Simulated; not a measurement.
# CrAuF3: a trial structure relaxed

Aim: relax a trial structure of CrAuF3 and see where it ends.

Program: an electronic-structure code. Level of theory: DFT PBE, scalar-relativistic, plane waves, PAW. These are calculated values, not measurements.

## (1) Starting point

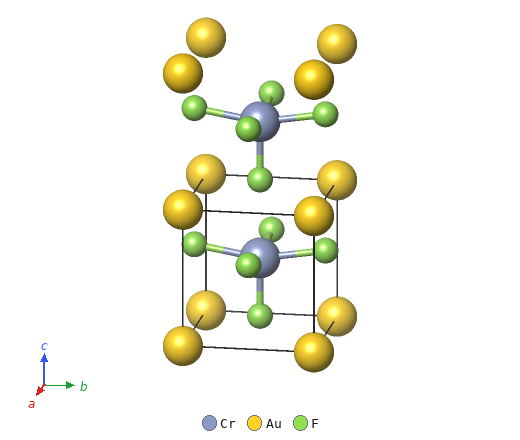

The starting structure, seen slightly off an axis (chromium light blue, gold amber, fluorine green). 1×1×2 cells are drawn. Atoms on the faces are drawn again on the opposite ones.

Structure file:

```cif
data_structure
_symmetry_space_group_name_H-M 'P 1'
_symmetry_Int_Tables_number 1
_cell_length_a 3.7906
_cell_length_b 3.7906
_cell_length_c 4.0343
_cell_angle_alpha 90.000
_cell_angle_beta 90.000
_cell_angle_gamma 90.000
_cell_volume 57.97
loop_
_atom_site_label
_atom_site_type_symbol
_atom_site_fract_x
_atom_site_fract_y
_atom_site_fract_z
_atom_site_occupancy
Cr1 Cr 0.50000 0.50000 0.53820 1
Au1 Au 0.00000 0.00000 0.00000 1
F1 F 0.50000 0.50000 0.11300 1
F2 F 0.50000 0.00000 0.61500 1
F3 F 0.00000 0.50000 0.61500 1
```

The cell is invented: species swapped into a database cell of TiPbO3 (P4mm, No. 99), with Cr on the Ti sites, Au on the Pb sites and F on the O sites. The dimensions are guesses.

## (2) A first look at the guess

File input.yaml:

```yaml
crystal:
  lattice:
    - [3.79056747, 0.0, 0.0]
    - [0.0, 3.79056747, 0.0]
    - [0.0, 0.0, 4.03428291]
  atoms:
    - { symbol: Cr, position: [0.5, 0.5, 0.53820002], spin: 3.0 }
    - { symbol: Au, position: [0.0, 0.0, 0.0] }
    - { symbol: F, position: [0.5, 0.5, 0.113] }
    - { symbol: F, position: [0.5, 0.0, 0.61500001] }
    - { symbol: F, position: [0.0, 0.5, 0.61500001] }
basis:
  ecutwfc: 420
kpoints:
  mp_grid: { grid: [4, 4, 4] }
hamiltonian:
  xc: pbe
scf:
  occupations: { method: gaussian, width: 0.1 }
  lower_state_search: "off"
output:
  forces: true
  stress: true
  eigenvalues: true
  populations: true
magnetization:
  spin_polarized: true
```

Command:

```bash
dft run input.yaml --threads 1 --pin off --max-ram 2560MiB --backend cpu --events-out ev --progress --plain --runs-dir out
```

Standard output, shortened:

```text
Warning: RAYON_NUM_THREADS=1 ignored (pool sized by the plan → 1); use --threads N
[...]
Pseudopotentials: kind: paw
Pseudopotential: Cr, paw, valence charge 14, recommended cutoff 420 eV (normal), Cr.paw
Pseudopotential: Au, paw, valence charge 19, recommended cutoff 420 eV (normal), Au.paw
Pseudopotential: F, paw, valence charge 7, recommended cutoff 420 eV (normal), F.paw
Functional definition: PBE
[...]
Crystal: 5 atoms, lattice volume = 57.966 Å³
Basis set: ecut = 420 eV, 1133 PW (Γ), exchange–correlation on 54×54×54 points (8 copies of the dense FFT grid, shifted against one another)
Bands: 35, of which v1, the nominal top of the filled ones, is band 27 counted from 1 (26 counted from 0)
Symmetry: 8 space group operations
Space group: P4mm (ITA 99), of the structure as read, at distance tolerance 3.9e-5 Å
Magnetic group: BNS 99.163 (UNI 823), of the structure as read, at distance tolerance 3.9e-5 Å
k-points: 18 of 64 (time reversal used)
[...]
Starting moments: Σ|m| = 3 μB on 1 of 5 sites
[...]
SCF iter   1: F=—  HF=-18953.615198 eV  |F-HF|=—  |Δ(HF+E_count)|=         —  Δρ=1.34e-1 (↑1.34e-1 ↓9.58e-2)  dr2=2.55e1  dr2_m=8.04e-1  M=3.430 μB ∫|m|=3.476 μB  β_m=0.30  ethr=3.10e-3  ⟨swp⟩=5.5  Hψ=4371  notcnv=0
[...]
spin=Collinear: Kerker preconditioning applied to the charge; magnetization (m = ρ↑ − ρ↓) channel mixes plain (no charge-response kernel on spin).
[...]
SCF converged after 13 iterations
Magnetization: 3.4029 μB (28.7015 up, 25.2985 down)
Absolute magnetization: 3.4749 μB (∫|ρ↑−ρ↓|, with the PAW one-centre terms)
Spin contamination: 0.0257 ħ² per cell (⟨S²⟩ above its minimum at these occupations)
Per-site moments (μB) at R_I (Å): [(2.4113669712997945, 0.707593084282284), (0.014847354845799826, 1.0107956424848776), (0.05224763569855337, 0.707593084282284), (0.02924340555990128, 0.7921822582793303), (0.029243405559901285, 0.7921822582793303)]
Free energy (F): -18949.632035 eV
[...]
E sigma→0 (E₀):  -18949.628152 eV
Entropy (-TS):   -0.007765 eV (-1.553 meV/atom)
Fermi energy:    12.942204 eV
[...]
--- Forces (eV/Å), atoms counted from 1 ---
  atom   1  Cr     0.00000000     0.00000000     4.24798467
  atom   2  Au     0.00000000     0.00000000     1.95681207
  atom   3  F     -0.00000000     0.00000000    -4.40854736
  atom   4  F      0.00000000     0.00000000    -0.89798324
  atom   5  F      0.00000000     0.00000000    -0.89798324
[...]
--- Stress (GPa, compression-positive) ---
       26.943423       0.000000      -0.000000
        0.000000      26.943423       0.000000
       -0.000000       0.000000      35.138427
  P = ⅓ Tr σ = 29.6751 GPa (296.751 kbar)
--- Band table (eV; the first three rows and the last of 36) ---
[...]
--- Löwdin populations: 5 sites ---
  site symbol       q [e]    m [muB]
     0     Cr     12.7337     3.1433
     1     Au     18.6225     0.0311
     2      F      7.4662     0.0787
     3      F      7.4963     0.0420
     4      F      7.4963     0.0420
  spilling = 0.003429 (of n_electrons = 54.000000)
```

Run time: 11 s. Hardware: 1 thread of Intel Xeon at 2.70GHz, shared host; peak memory 0.4 GiB.

Per atom:

| atom | moment in the atom's sphere (μB) | Löwdin electrons |
| --- | --- | --- |
| Cr1 | 2.41 | 12.73 |
| Au2 | 0.01 | 18.62 |
| F3 | 0.05 | 7.47 |
| F4 | 0.03 | 7.50 |
| F5 | 0.03 | 7.50 |

The Löwdin counts miss 0.19 of the 54 electrons, which the atomic orbitals do not span, so they are no charges.

Read-out: pressure 29.7 GPa, largest force 4.41 eV/Å, gap on this mesh none (metal). A guess like this is first relaxed loosely on the coarse mesh.

## (3) Coarse relaxation

Edit input.yaml of step 2 so:

```diff
@@ -27 +27,6 @@
   spin_polarized: true
+relax:
+  adjacent_minimum: "off"
+  f_tol: 0.04
+  max_steps: 70
+  cell: { stress_tol: 0.4 }
```

Command:

```bash
dft run input.yaml --threads 1 --pin off --max-ram 2560MiB --backend cpu --events-out ev --progress --plain --runs-dir out
```

Standard output:

```text
Warning: RAYON_NUM_THREADS=1 ignored (pool sized by the plan → 1); use --threads N
Engine: dft, x86_64-unknown-linux-gnu
Pseudopotentials: kind: paw
Pseudopotential: Cr, paw, valence charge 14, recommended cutoff 420 eV (normal), Cr.paw
Pseudopotential: Au, paw, valence charge 19, recommended cutoff 420 eV (normal), Au.paw
Pseudopotential: F, paw, valence charge 7, recommended cutoff 420 eV (normal), F.paw
Functional definition: PBE
  parameter kappa = 0.804
  parameter beta = 0.06672455060314922
  exchange = pbe_x(kappa = kappa, mu = beta*pi^2/3)
  correlation = pbe_c(beta = beta)
Crystal: 5 atoms, lattice volume = 57.966 Å³
Basis set: ecut = 420 eV, 1133 PW (Γ), exchange–correlation on 54×54×54 points (8 copies of the dense FFT grid, shifted against one another)
Bands: 35, of which v1, the nominal top of the filled ones, is band 27 counted from 1 (26 counted from 0)
Symmetry: 8 space group operations
Space group: P4mm (ITA 99), of the structure as read, at distance tolerance 3.9e-5 Å
Magnetic group: BNS 99.163 (UNI 823), of the structure as read, at distance tolerance 3.9e-5 Å
k-points: 18 of 64 (time reversal used)
Non-local potential: Cr, projectors of the file, l = 0: 3, l = 1: 2, l = 2: 3, l = 3: 1
Non-local potential: Au, projectors of the file, l = 0: 3, l = 1: 2, l = 2: 2, l = 3: 1
Non-local potential: F, projectors of the file, l = 0: 2, l = 1: 2, l = 2: 1
PAW form: soft (Blöchl's): semilocal exchange-correlation on the pseudo side does not see the compensation charge
PAW one-centre angular grid: Cr, 590 points (default); XC on 64 Gauss nodes
PAW one-centre angular grid: Au, 590 points (default); XC on 64 Gauss nodes
PAW one-centre angular grid: F, 110 points (default); XC on 64 Gauss nodes
Initial density: superposition of atomic densities (chi_scale 0.1, normalization cell, long waves kept (reshape's long-wave potential 0.01 eV rms))
Starting moments: Σ|m| = 3 μB on 1 of 5 sites
Initial wavefunctions: pseudopotential atomic-orbital guess
Functional: x = pbe(κ = 0.804, μ = 0.2195149727645171), c = pbe(β = 0.06672455060314922)
SCF iter   1: F=—  HF=-18953.615197 eV  |F-HF|=—  |Δ(HF+E_count)|=         —  Δρ=1.34e-1 (↑1.34e-1 ↓9.58e-2)  dr2=2.55e1  dr2_m=8.04e-1  M=3.430 μB ∫|m|=3.476 μB  β_m=0.30  ethr=3.10e-3  ⟨swp⟩=5.5  Hψ=4371  notcnv=0
preconditioner: auto → Kerker (q_TF=auto, 2.696 Å⁻¹)  [metal: Δε(μ)=0.018 eV  Ē_g=12.335 eV  σ=0.100 eV  W_gap=0.10  n_scr=18 (ndim 8)  ℏωp=30.1 eV  f_vac=0.000  D(μ)=2.61/eV (n_scr^D=26)]
spin=Collinear: Kerker preconditioning applied to the charge; magnetization (m = ρ↑ − ρ↓) channel mixes plain (no charge-response kernel on spin).
SCF iter   2: F=—  HF=-18949.734517 eV  |F-HF|=—  |Δ(HF+E_count)|=    3.88e0  Δρ=3.67e-2 (↑3.67e-2 ↓3.54e-2)  dr2=2.42e0  dr2_m=2.71e-1  M=3.150 μB ∫|m|=3.228 μB  β_m=0.30  ethr=3.10e-3  ⟨swp⟩=3.0  Hψ=2836  notcnv=0  defer=59
SCF iter   3: F=—  HF=-18949.611861 eV  |F-HF|=—  |Δ(HF+E_count)|=   1.23e-1  Δρ=3.10e-2 (↑3.10e-2 ↓2.43e-2)  dr2=8.96e-1  dr2_m=2.62e-1  M=3.335 μB ∫|m|=3.396 μB  β_m=0.30  ethr=3.10e-3  ⟨swp⟩=2.0  Hψ=1761  notcnv=0  defer=71
SCF iter   4: F=—  HF=-18949.566175 eV  |F-HF|=—  |Δ(HF+E_count)|=   4.57e-2  Δρ=1.93e-2 (↑1.93e-2 ↓1.82e-2)  dr2=1.45e-1  dr2_m=1.50e-1  M=3.369 μB ∫|m|=3.424 μB  β_m=0.30  ethr=1.66e-3  ⟨swp⟩=2.3  Hψ=1811  notcnv=0  defer=71
Mixer restart at iter 4: flushing history
spin-set hold released at iteration 4 (the charge has settled, or the pull on large starting moments outlasts its swing): the magnetisation degrees of freedom join the quasi-Newton model from the next iteration; the mixer history was flushed
SCF iter   5: F=—  HF=-18949.601614 eV  |F-HF|=—  |Δ(HF+E_count)|=   3.54e-2  Δρ=1.42e-2 (↑1.42e-2 ↓1.31e-2)  dr2=8.98e-2  dr2_m=8.02e-2  M=3.376 μB ∫|m|=3.434 μB  β_m=0.65  ethr=2.68e-4  ⟨swp⟩=2.0  Hψ=1670  notcnv=0  defer=69
SCF iter   6: F=—  HF=-18949.635385 eV  |F-HF|=—  |Δ(HF+E_count)|=   3.38e-2  Δρ=2.96e-3 (↑2.96e-3 ↓2.02e-3)  dr2=1.74e-2  dr2_m=3.26e-4  M=3.380 μB ∫|m|=3.445 μB  β_m=0.62  ethr=1.66e-4  ⟨swp⟩=2.0  Hψ=2370  notcnv=0  defer=69
SCF iter   7: F=—  HF=-18949.633541 eV  |F-HF|=—  |Δ(HF+E_count)|=   1.84e-3  Δρ=1.44e-3 (↑1.44e-3 ↓1.01e-3)  dr2=3.52e-3  dr2_m=1.31e-4  M=3.401 μB ∫|m|=3.465 μB  β_m=0.68  ethr=3.21e-5  ⟨swp⟩=2.0  Hψ=1725  notcnv=0  defer=70
SCF iter   8: F=—  HF=-18949.633275 eV  |F-HF|=—  |Δ(HF+E_count)|=   2.66e-4  Δρ=5.23e-4 (↑5.13e-4 ↓5.23e-4)  dr2=8.76e-4  dr2_m=1.01e-5  M=3.401 μB ∫|m|=3.465 μB  β_m=0.77  ethr=6.52e-6  ⟨swp⟩=2.0  Hψ=2066  notcnv=0  defer=70
SCF iter   9: F=—  HF=-18949.633240 eV  |F-HF|=—  |Δ(HF+E_count)|=   3.52e-5  Δρ=2.40e-4 (↑2.40e-4 ↓1.57e-4)  dr2=8.01e-5  dr2_m=3.49e-6  M=3.403 μB ∫|m|=3.468 μB  β_m=0.82  ethr=1.62e-6  ⟨swp⟩=2.2  Hψ=1726  notcnv=0  defer=70
SCF iter  10: F=—  HF=-18949.632033 eV  |F-HF|=—  |Δ(HF+E_count)|=   1.21e-3  Δρ=6.61e-5 (↑6.61e-5 ↓6.12e-5)  dr2=9.30e-6  dr2_m=3.37e-7  M=3.403 μB ∫|m|=3.468 μB  β_m=0.91  ethr=1.48e-7  ⟨swp⟩=2.2  Hψ=2081  notcnv=0  defer=70
SCF iter  11: F=—  HF=-18949.632035 eV  |F-HF|=—  |Δ(HF+E_count)|=   1.97e-6  Δρ=5.09e-5 (↑5.09e-5 ↓3.95e-5)  dr2=3.47e-6  dr2_m=1.12e-7  M=3.403 μB ∫|m|=3.468 μB  β_m=0.90  ethr=1.72e-8  ⟨swp⟩=2.0  Hψ=1764  notcnv=0  defer=70
SCF iter  12: F=—  HF=-18949.632035 eV  |F-HF|=—  |Δ(HF+E_count)|=   2.04e-7  Δρ=1.84e-5 (↑1.84e-5 ↓1.83e-5)  dr2=7.51e-7  dr2_m=4.66e-9  M=3.403 μB ∫|m|=3.468 μB  β_m=0.87  ethr=6.43e-9  ⟨swp⟩=2.0  Hψ=1758  notcnv=0  defer=70
SCF iter  13: F=-18949.632035 eV  HF=-18949.632035 eV  |F-HF|=8.08e-9  |Δ(HF+E_count)|=   5.00e-8  Δρ=7.31e-6 (↑7.31e-6 ↓5.69e-6)  dr2=6.86e-8  dr2_m=3.93e-9  M=3.403 μB ∫|m|=3.468 μB  ethr=1.85e-10  ⟨swp⟩=7.8  Hψ=5280  notcnv=0
SCF 1 converged in 13 iterations: F = -18949.632035 eV  dr2 = 6.86e-8
relax step   1: F+E_penalty+E_count = -18949.63203510 eV  Δ(F+E_penalty+E_count) = +0.000e0 eV  max|allowed force component| = 4.409e0 eV/Å  Δτ_max = 0.0000 Å  P = +29.675 GPa  Ω = 57.966 Å³  (13 SCF iters, dr2 threshold 1.00e-7 eV, accepted)
[... from here on, the SCF cycles and remarks between the steps are left out ...]
relax step   2: F+E_penalty+E_count = -18950.65340819 eV  Δ(F+E_penalty+E_count) = -1.021e0 eV  max|allowed force component| = 2.612e0 eV/Å  Δτ_max = 0.1721 Å  P = +6.952 GPa  Ω = 64.783 Å³  energy of the carried Pulay correction = -2.614e-2 eV  (12 SCF iters, dr2 threshold 5.00e-7 eV, accepted)
relax step   3: F+E_penalty+E_count = -18950.82554016 eV  Δ(F+E_penalty+E_count) = -1.721e-1 eV  max|allowed force component| = 1.621e0 eV/Å  Δτ_max = 0.0442 Å  P = +1.223 GPa  Ω = 66.875 Å³  energy of the carried Pulay correction = -3.359e-2 eV  (9 SCF iters, dr2 threshold 5.00e-7 eV, accepted)
relax step   4: F+E_penalty+E_count = -18951.00789636 eV  Δ(F+E_penalty+E_count) = -1.824e-1 eV  max|allowed force component| = 8.732e-3 eV/Å  Δτ_max = 0.1292 Å  P = +0.799 GPa  Ω = 65.786 Å³  energy of the carried Pulay correction = -2.975e-2 eV  (10 SCF iters, dr2 threshold 5.00e-7 eV, accepted)
relax step   5: F+E_penalty+E_count = -18951.00874670 eV  Δ(F+E_penalty+E_count) = -8.503e-4 eV  max|allowed force component| = 2.320e-3 eV/Å  Δτ_max = 0.0023 Å  P = +0.202 GPa  Ω = 66.067 Å³  energy of the carried Pulay correction = -3.075e-2 eV  (7 SCF iters, dr2 threshold 5.00e-7 eV, accepted)
relax step   6: F+E_penalty+E_count = -18951.08851665 eV  Δ(F+E_penalty+E_count) = -7.977e-2 eV  max|allowed force component| = 2.314e-3 eV/Å  Δτ_max = 0.0000 Å  P = +2.270 GPa  Ω = 66.067 Å³  stress off target by 2.73e0 GPa  SCF on the basis re-selected at this cell (its energy is not comparable with the rows above)  (9 SCF iters)
relax step   7: F+E_penalty+E_count = -18951.09670996 eV  Δ(F+E_penalty+E_count) = -8.193e-3 eV  max|allowed force component| = 8.748e-4 eV/Å  Δτ_max = 0.0004 Å  P = +0.377 GPa  Ω = 67.320 Å³  energy of the carried Pulay correction = -5.144e-3 eV  (7 SCF iters, dr2 threshold 5.00e-7 eV, accepted)
relax step   8: F+E_penalty+E_count = -18951.09583706 eV  Δ(F+E_penalty+E_count) = +8.729e-4 eV  max|allowed force component| = 2.307e-4 eV/Å  Δτ_max = 0.0003 Å  P = -0.012 GPa  Ω = 67.596 Å³  energy of the carried Pulay correction = -6.401e-3 eV  (5 SCF iters, dr2 threshold 4.92e-7 eV, accepted)
relax step   9: F+E_penalty+E_count = -18951.10350332 eV  Δ(F+E_penalty+E_count) = -7.666e-3 eV  max|allowed force component| = 2.568e-4 eV/Å  Δτ_max = 0.0000 Å  P = +0.043 GPa  Ω = 67.596 Å³  stress off target by 9.40e-2 GPa  SCF on the basis re-selected at this cell (its energy is not comparable with the rows above)  (6 SCF iters)
basis re-selected at this cell: Δ(F+E_penalty+E_count) = -7.666e-3 eV, ΔP = +0.054 GPa vs the last step (what re-selecting the basis moved, of the pressure what is left beyond the Pulay correction that the steps carried, after the strain that the cell walked since its last selection, with what the two solves' SCF thresholds leave and, on support functions, any second-order correction that the steps lacked; it is no measure of the basis error at this ecutwfc). The dense FFT grid was sized anew with the basis: this SCF ran on 30×30×30 points, the steps before it on 27×27×30, so part of this shift can come from that change (see relax.cell in the input reference). This SCF's stress stands 9.40e-2 GPa from its target on what of the cell is left free (relax.cell.stress_tol is 4.00e-1 GPa) and its largest allowed force component is 2.57e-4 eV/Å (relax.f_tol is 4.00e-2 eV/Å): within both
SCF converged after 6 iterations
Magnetization: 3.4408 μB (28.7204 up, 25.2796 down)
Absolute magnetization: 3.6560 μB (∫|ρ↑−ρ↓|, with the PAW one-centre terms)
Spin contamination: 0.0900 ħ² per cell (⟨S²⟩ above its minimum at these occupations)
Per-site moments (μB) at R_I (Å): [(2.8764127853350008, 0.8395163701260104), (-0.017423506679820944, 1.1872554385910348), (0.011569649909266405, 0.8414852084541846), (0.012391160239842268, 0.8395163701260104), (0.01239116023984174, 0.8395163701260104)]
Free energy (F): -18951.103503 eV
Harris-Foulkes:  -18951.103503 eV  (|F-HF|=4.95e-10)
Internal energy: -18951.093718 eV  (E = F + TS)
E sigma→0 (E₀):  -18951.098611 eV
Entropy (-TS):   -0.009785 eV (-1.957 meV/atom)
Fermi energy:    9.650757 eV
--- Per-component energies (eV) ---
  E_band       = -696.862301
  E_kinetic    = 1563.104902
  E_local      = -5472.200833  (includes V_loc(G=0)·N_el)
  E_nonlocal   = 382.035500
  E_hartree    = 2193.478638
  E_xc         = -600.795110
  E_vxc        = -751.444665  (∫ρ·V_xc dr)
  E_paw        = -11508.277263  (= ΣΔE_a)
  E_vpaw       = -805.322210  (= ΣTr[D̂ρ^β])
  E_aug_tail   = 0.008287  (compensation charges beyond the density's cutoff)
  E_ewald      = -5508.447840
  E_smearing   = -0.009785  (= −TS)
  E_closure    = -0.000000  (closes the sum)
  Σ components = -18951.103503   (vs F -18951.103503, Δ=0.00e0)
--- Forces (eV/Å), atoms counted from 1 ---
  atom   1  Cr     0.00000000     0.00000000    -0.00010064
  atom   2  Au    -0.00000000     0.00000000     0.00025227
  atom   3  F      0.00000000     0.00000000    -0.00000136
  atom   4  F      0.00000000     0.00000000    -0.00008640
  atom   5  F      0.00000000     0.00000000    -0.00008640
  max |Σ_I F_I| component: 2.25e-5 eV/Å
--- Stress (GPa, compression-positive) ---
        0.094034       0.000000       0.000000
        0.000000       0.094034       0.000000
        0.000000       0.000000      -0.059607
  P = ⅓ Tr σ = 0.0428 GPa (0.428 kbar)
--- Band table (eV; the first three rows and the last of 36) ---
  k-point 0 ↑: bands = ["-93.8390", "-63.9053", "-45.3840", "-45.3840", "-45.3837", "-35.2561", "-35.2561", "-35.2542", "-14.9053", "-14.4129", "-14.3998", "2.8339", "2.8339", "2.8391", "4.6038", "4.6116", "4.6116", "4.6531", "4.6531", "4.6535", "7.1211", "7.1259", "7.1869", "7.1869", "7.1898", "7.7754", "8.0612", "8.0650", "8.0650", "9.1505", "9.1597", "17.0008", "18.5858", "18.6218", "18.6218"]
[... 3 lines left out ...]
--- Relaxed structure (7 steps of the walk, 7 accepted, 2 SCFs on fresh bases) ---
  F+E_penalty+E_count = -18951.10350332 eV   max|allowed force component| = 2.568e-4 eV/Å   (the final SCF, on the basis selected at the relaxed cell)
  cell:  # Å, volume = 67.5964 Å³
    - [4.070382400594757, 0.0, -1.282710624437001e-32]
    - [0.0, 4.070382400594757, 0.0]
    - [-1.3651828101193571e-32, 0.0, 4.079935537295439]
  atoms:
    - { symbol: Cr, position: [0.5, 0.5, 0.5762486654721002] }
    - { symbol: Au, position: [1.7071651314364053e-33, 0.0, 0.0762073040353224] }
    - { symbol: F, position: [0.5, 0.5, 0.07624955444217622] }
    - { symbol: F, position: [0.5, 0.0, 0.5762472580252005] }
    - { symbol: F, position: [-1.34134403184289e-33, 0.5, 0.5762472580252005] }
--- Löwdin populations: 5 sites ---
  site symbol       q [e]    m [muB]
     0     Cr     12.6502     3.3277
     1     Au     18.5805    -0.0296
     2      F      7.5298     0.0229
     3      F      7.5288     0.0238
     4      F      7.5288     0.0238
  spilling = 0.003365 (of n_electrons = 54.000000)
```

It took 1.7 min on 1 thread of Intel Xeon at 2.70GHz, shared host; peak memory 0.43 GiB.

Step by step:

| step | E - E(step 1) (eV/cell) | largest force component (eV/Å) | pressure (GPa) | volume (Å³) |
| --- | --- | --- | --- | --- |
| 1 | 0.0000 | 4.4086 | 29.68 | 57.97 |
| 2 | -1.0214 | 2.6122 | 6.95 | 64.78 |
| 3 | -1.1935 | 1.6215 | 1.22 | 66.88 |
| 4 | -1.3759 | 0.0087 | 0.80 | 65.79 |
| 5 | -1.3767 | 0.0023 | 0.20 | 66.07 |
| 6 | -1.4565 | 0.0023 | 2.27 | 66.07 |
| 7 | -1.4647 | 0.0009 | 0.38 | 67.32 |
| 8 | -1.4638 | 0.0002 | -0.01 | 67.60 |
| 9 | -1.4715 | 0.0003 | 0.04 | 67.60 |

Step 1 is the start. Steps 6, 9 each repeat the geometry before them on a plane-wave basis chosen anew, so the energy can jump there without any move.

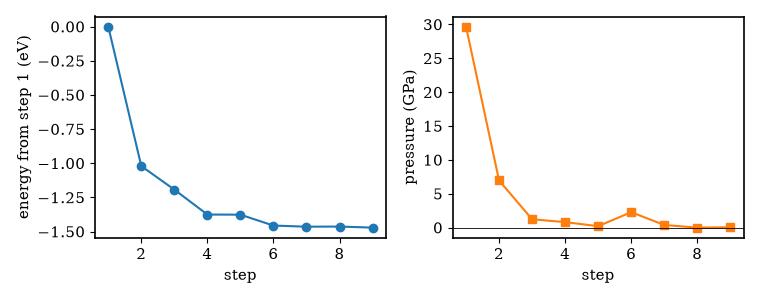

Energy and pressure along the relaxation.

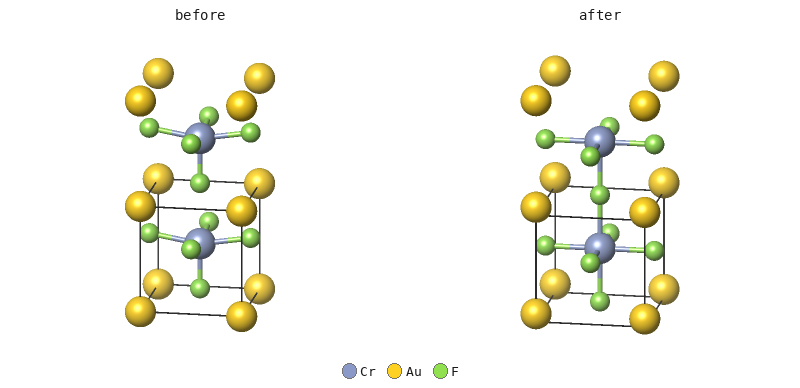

The structure before (left) and after (right) the relaxation, drawn at the same scale.

|  | before | after | change |
| --- | --- | --- | --- |
| a (Å) | 3.791 | 4.070 | +7.4 % |
| b (Å) | 3.791 | 4.070 | +7.4 % |
| c (Å) | 4.034 | 4.080 | +1.1 % |
| volume (Å³/atom) | 11.59 | 13.52 | +16.6 % |
| shortest distance (Å) | 1.715 | 2.035 | +18.6 % |
| space group (0.01 Å) | P4mm | Pm-3m | changed |

Per atom:

| atom | moment in the atom's sphere (μB) | Löwdin electrons |
| --- | --- | --- |
| Cr1 | 2.88 | 12.65 |
| Au2 | -0.02 | 18.58 |
| F3 | 0.01 | 7.53 |
| F4 | 0.01 | 7.53 |
| F5 | 0.01 | 7.53 |

The Löwdin counts miss 0.18 of the 54 electrons, which the atomic orbitals do not span, so they are no charges.

(Continued in part 2 of 2.)
